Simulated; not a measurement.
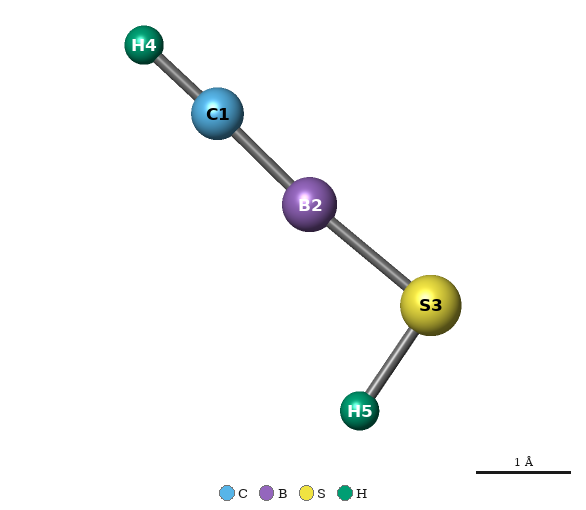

The atoms are numbered. Charge +1, singlet. The computed structure is the end point of a PBE0-D4/def2-TZVP optimisation. No frequency run is at hand to confirm it as a minimum.

Estimate the angles B2–C1–H4, C1–B2–S3, B2–S3–H5.

```
   angle  degrees
B2–C1–H4    178.4
C1–B2–S3    175.1
B2–S3–H5     95.6
```

The PBE0-D4/def2-TZVP run behind this (5 atoms in its input) took 21 s of wall time on 2 threads of Intel Xeon. The host was shared, and the program was a development build.
